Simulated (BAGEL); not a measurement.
# One shape, several levels: CH2AlNO (SMILES O=C=[N][AlH2])

We compute a comparison of 4 runs (B3LYP/6-31G*, B3LYP/6-311+G**, PBE0/6-311+G**, RI-MP2/6-311+G**) of CH2AlNO. 

The calculation is run with BAGEL 1.2.2.

5 further runs of the same task are left out: 5 that didn't finish.

## Step 1: The system as given

The species is CH2AlNO (6 atoms), meant as a singlet with charge 0. SMILES: `O=C=[N][AlH2]`. The shape is that of a PBE0-D4/def2-TZVP optimisation.

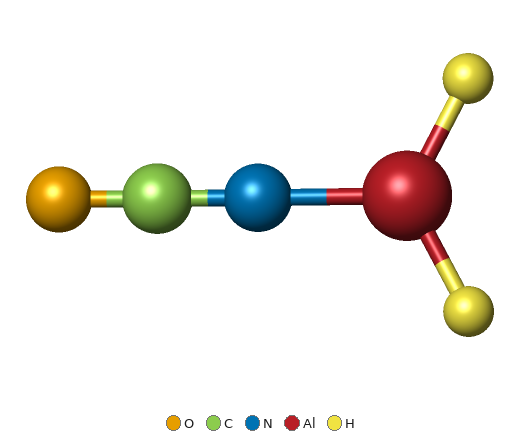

Viewed from a chosen angle; oxygen amber, carbon green, nitrogen blue, aluminium red, hydrogen yellow.

## Step 2: The energy at B3LYP/6-31G(d) (density fitting with qzvpp-jkfit, spherical functions) (run 1)

The input, input.json:

```json
{ "bagel": [

{
  "title": "molecule",
  "basis": "6-31gs.json",
  "df_basis": "qzvpp-jkfit",
  "angstrom": true,
  "geometry": [
    { "atom": "O", "xyz": [    1.702300,   -2.146700,    0.966300 ] },
    { "atom": "C", "xyz": [    1.019700,   -1.287700,    0.572500 ] },
    { "atom": "N", "xyz": [    0.319600,   -0.406900,    0.168300 ] },
    { "atom": "Al", "xyz": [   -0.716100,    0.900800,   -0.422500 ] },
    { "atom": "H", "xyz": [   -1.263800,    0.785800,   -1.894800 ] },
    { "atom": "H", "xyz": [   -1.019700,    2.090500,    0.564100 ] }
  ]
},
{
  "title": "ks",
  "xc_func": "b3lyp"
},
{
  "title": "print",
  "file": "orbitals.molden",
  "orbitals": true
}

]}
```

The basis set 6-31G* is read from a file made from the Basis Set Exchange's data (not shown).

Launch:

```bash
BAGEL_NUM_THREADS=1 BAGEL input.json > input.out
```

The log of the run:

```text
* using 1 threads per process

  ===============================================================
  ===============================================================

  *** Geometry ***

  { "atom" : "O", "xyz" : [      3.216881,     -4.056675,      1.826042 ] },
  { "atom" : "C", "xyz" : [      1.926954,     -2.433400,      1.081868 ] },
  { "atom" : "N", "xyz" : [      0.603956,     -0.768930,      0.318041 ] },
  { "atom" : "Al", "xyz" : [     -1.353233,      1.702265,     -0.798409 ] },
  { "atom" : "H", "xyz" : [     -2.388236,      1.484947,     -3.580653 ] },
  { "atom" : "H", "xyz" : [     -1.926954,      3.950472,      1.065995 ] },

  Number of auxiliary basis functions:      393

  Since a DF basis is specified, we compute 2- and 3-index integrals:
    o Being stored without compression. Storage requirement is 0.013 GB

  Number of basis functions:       64
  Number of electrons      :       36

    * METHOD: MOLECULE                             0.19

  *** Kohn-Sham DFT ***

    * Removing 8788 points whose weight is below 1.00e-10
    * Grid points: 80648

  === Nuclear Repulsion ===
   122.1804583699

       - DIIS with orbital gradients will be used.

  === KS iteration (b3lyp / 6-31gs.json) ===
      0       -387.63515634          0.13690055           0.28
      1       -352.33835906          0.10356447           0.26
      2       -281.43491647          0.21457815           0.27
      3       -394.66734053          0.14024198           0.25
      4       -383.32951301          0.15060930           0.26
      5       -383.07933497          0.15277720           0.26
      6       -383.02651603          0.15671365           0.23
      7       -352.26396835          0.11424293           0.23
      8       -399.20239241          0.12497775           0.26
      9       -400.11190783          0.11711596           0.24
[... 16 lines of this table left out ...]
     26       -411.75188418          0.00000010           0.27
     27       -411.75188418          0.00000003           0.24
     28       -411.75188418          0.00000002           0.28
     29       -411.75188418          0.00000001           0.25
    * SCF iteration converged.

    * Permanent dipole moment:
           (    0.441254,    -0.556610,     0.252651) a.u.

    * METHOD: KS                                   8.26

    * METHOD: PRINT                                0.01

  ===============================================================
```

Wall time 8.7 s (1 thread of Intel Xeon Platinum 8375C at 2.90GHz (Ice Lake), shared host); peak memory 0.27 GiB.

## Step 3: A single-point energy at B3LYP/6-311+G(d,p) (density fitting with qzvpp-jkfit) (run 2)

The input, dft.json:

```json
{ "bagel": [

{
  "title": "molecule",
  "basis": "6-311+gss.json",
  "df_basis": "qzvpp-jkfit",
  "angstrom": true,
  "geometry": [
    { "atom": "O", "xyz": [    1.702300,   -2.146700,    0.966300 ] },
    { "atom": "C", "xyz": [    1.019700,   -1.287700,    0.572500 ] },
    { "atom": "N", "xyz": [    0.319600,   -0.406900,    0.168300 ] },
    { "atom": "Al", "xyz": [   -0.716100,    0.900800,   -0.422500 ] },
    { "atom": "H", "xyz": [   -1.263800,    0.785800,   -1.894800 ] },
    { "atom": "H", "xyz": [   -1.019700,    2.090500,    0.564100 ] }
  ]
},
{
  "title": "ks",
  "xc_func": "b3lyp"
},
{
  "title": "print",
  "file": "orbitals.molden",
  "orbitals": true
}

]}
```

The basis set 6-311+G** is read from a file made from the Basis Set Exchange's data (not shown).

Launch:

```bash
BAGEL_NUM_THREADS=1 BAGEL dft.json > dft.out
```

The log of the run:

```text
* using 1 threads per process

  ===============================================================
  ===============================================================

  *** Geometry ***

  { "atom" : "O", "xyz" : [      3.216881,     -4.056675,      1.826042 ] },
  { "atom" : "C", "xyz" : [      1.926954,     -2.433400,      1.081868 ] },
  { "atom" : "N", "xyz" : [      0.603956,     -0.768930,      0.318041 ] },
  { "atom" : "Al", "xyz" : [     -1.353233,      1.702265,     -0.798409 ] },
  { "atom" : "H", "xyz" : [     -2.388236,      1.484947,     -3.580653 ] },
  { "atom" : "H", "xyz" : [     -1.926954,      3.950472,      1.065995 ] },

  Number of auxiliary basis functions:      393

  Since a DF basis is specified, we compute 2- and 3-index integrals:
    o Being stored without compression. Storage requirement is 0.037 GB

  Number of basis functions:      108
  Number of electrons      :       36

    * METHOD: MOLECULE                             0.24

  *** Kohn-Sham DFT ***

    * Removing 8788 points whose weight is below 1.00e-10
    * Grid points: 80648

  === Nuclear Repulsion ===
   122.1804583699

       - DIIS with orbital gradients will be used.

  === KS iteration (b3lyp / 6-311+gss.json) ===
      0       -338.06229748          0.27469655           0.49
      1       -314.75756912          0.17155290           0.51
      2       -317.46549657          0.22804464           0.48
      3       -402.34982406          0.14787686           0.46
      4       -374.47494246          0.14681400           0.59
      5       -408.21262960          0.08799952           0.58
      6       -410.39315578          0.06044495           0.48
      7       -411.31940458          0.04045372           0.52
      8       -411.82874259          0.00429218           0.51
      9       -411.82260428          0.00606083           0.52
     10       -411.83066062          0.00353954           0.50
     11       -411.83560836          0.00020524           0.60
     12       -411.83562328          0.00006274           0.51
     13       -411.83562385          0.00004861           0.52
     14       -411.83562455          0.00000500           0.54
     15       -411.83562456          0.00000093           0.45
     16       -411.83562456          0.00000091           0.39
     17       -411.83562456          0.00000009           0.42
     18       -411.83562456          0.00000005           0.49
     19       -411.83562456          0.00000002           0.45
     20       -411.83562456          0.00000001           0.38
    * SCF iteration converged.

    * Permanent dipole moment:
           (    0.513596,    -0.647869,     0.294049) a.u.

    * METHOD: KS                                  10.99

    * METHOD: PRINT                                0.02

  ===============================================================
```

It took 12 s on 1 thread of Intel Xeon Platinum 8375C at 2.90GHz (Ice Lake), shared host; peak memory 0.41 GiB.

Run 3 isn't shown in full; the table further down has it.

## Step 4: The energy at RI-MP2/6-311+G(d,p) (density fitting with qzvpp-jkfit) (run 4)

The input, calc.json:

```json
{ "bagel" : [

{
  "title" : "molecule",
  "basis" : "6-311+gss.json",
  "df_basis" : "qzvpp-jkfit",
  "angstrom" : true,
  "geometry" : [
    { "atom" : "O", "xyz" : [       1.702300,      -2.146700,       0.966300 ] },
    { "atom" : "C", "xyz" : [       1.019700,      -1.287700,       0.572500 ] },
    { "atom" : "N", "xyz" : [       0.319600,      -0.406900,       0.168300 ] },
    { "atom" : "Al", "xyz" : [      -0.716100,       0.900800,      -0.422500 ] },
    { "atom" : "H", "xyz" : [      -1.263800,       0.785800,      -1.894800 ] },
    { "atom" : "H", "xyz" : [      -1.019700,       2.090500,       0.564100 ] }
  ]
},

{
  "title" : "hf"
},

{
  "title" : "mp2",
  "ncore" : 8
}

]}
```

The basis set 6-311+G** is read from a file made from the Basis Set Exchange's data (not shown).

Launch:

```bash
BAGEL_NUM_THREADS=1 BAGEL calc.json > calc.out
```

The log of the run:

```text
* using 1 threads per process

  ===============================================================
  ===============================================================

  *** Geometry ***

  { "atom" : "O", "xyz" : [      3.216881,     -4.056675,      1.826042 ] },
  { "atom" : "C", "xyz" : [      1.926954,     -2.433400,      1.081868 ] },
  { "atom" : "N", "xyz" : [      0.603956,     -0.768930,      0.318041 ] },
  { "atom" : "Al", "xyz" : [     -1.353233,      1.702265,     -0.798409 ] },
  { "atom" : "H", "xyz" : [     -2.388236,      1.484947,     -3.580653 ] },
  { "atom" : "H", "xyz" : [     -1.926954,      3.950472,      1.065995 ] },

  Number of auxiliary basis functions:      393

  Since a DF basis is specified, we compute 2- and 3-index integrals:
    o Being stored without compression. Storage requirement is 0.037 GB

  Number of basis functions:      108
  Number of electrons      :       36

    * METHOD: MOLECULE                             0.31

  *** RHF ***

  === Nuclear Repulsion ===
   122.1804583699

      * DIIS with orbital gradients will be used.

  === RHF iteration (6-311+gss.json) ===
      0       -410.08093820          0.02657360           0.09
      1       -410.27804891          0.01725538           0.06
      2       -410.36545303          0.00190835           0.06
      3       -410.36729933          0.00074809           0.06
      4       -410.36754086          0.00013488           0.06
      5       -410.36754802          0.00007755           0.06
      6       -410.36755045          0.00001852           0.06
      7       -410.36755076          0.00000467           0.06
      8       -410.36755079          0.00000246           0.08
      9       -410.36755079          0.00000135           0.08
     10       -410.36755080          0.00000054           0.08
     11       -410.36755080          0.00000021           0.08
     12       -410.36755080          0.00000009           0.08
     13       -410.36755080          0.00000004           0.08
     14       -410.36755080          0.00000001           0.08
    * SCF iteration converged.

    * Permanent dipole moment:
           (    0.580804,    -0.732662,     0.332505) a.u.

    * METHOD: HF                                   1.33

  *** RHF ***

  === Nuclear Repulsion ===
   122.1804583699

      * DIIS with orbital gradients will be used.

  === RHF iteration (6-311+gss.json) ===
      0       -410.36755080          0.00000000           0.07
    * SCF iteration converged.

    * Permanent dipole moment:
           (    0.580804,    -0.732662,     0.332505) a.u.

  === DF-MP2 calculation ===

    * freezing 8 orbitals
    * 3-index integral transformation done
    * assembly done

      MP2 correlation energy:   -0.5513971790      0.05

      MP2 total energy:       -410.9189479768

    * METHOD: MP2                                  0.22

  ===============================================================
```

It took 2.1 s on 1 thread of Intel Xeon Platinum 8375C at 2.90GHz (Ice Lake), shared host; peak memory 0.12 GiB.

## Step 5: All runs side by side

| run | level | frozen core orbitals | energy (Eh) | dipole moment (D) | HOMO energy (eV) | LUMO energy (eV) | wall time |
| --- | --- | --- | --- | --- | --- | --- | --- |
| 1 | B3LYP/6-31G* (density fitting with qzvpp-jkfit, spherical functions) | – | -411.751884 | 1.92 | -7.91 | -1.83 | 8.7 s |
| 2 | B3LYP/6-311+G** (density fitting with qzvpp-jkfit) | – | -411.835625 | 2.23 | -8.16 | -2.01 | 12 s |
| 3 | PBE0/6-311+G** (density fitting with qzvpp-jkfit) | – | -411.501331 | 2.24 | -8.37 | -1.79 | 11 s |
| 4 | RI-MP2/6-311+G** (density fitting with qzvpp-jkfit) | 8 | -410.918948 | – | – | – | 2.1 s |

## Step 6: Results

```
                                          quantity          value
                               run 4: total energy  -410.91895 Eh
run 4: correlation energy (8 core orbitals frozen)     -551.4 mEh
```

In words: Over runs 1, 2, 3 the dipole moment (its size) runs from 1.92 D (B3LYP/6-31G*) to 2.24 D (PBE0/6-311+G**). The two ends differ in method and basis. Over runs 1, 2, 3 the HOMO–LUMO gap runs from 6.07 eV (B3LYP/6-31G*) to 6.58 eV (PBE0/6-311+G**). Totals of different functionals can't be ranked against each other. All runs together took 33 s, the longest 12 s.
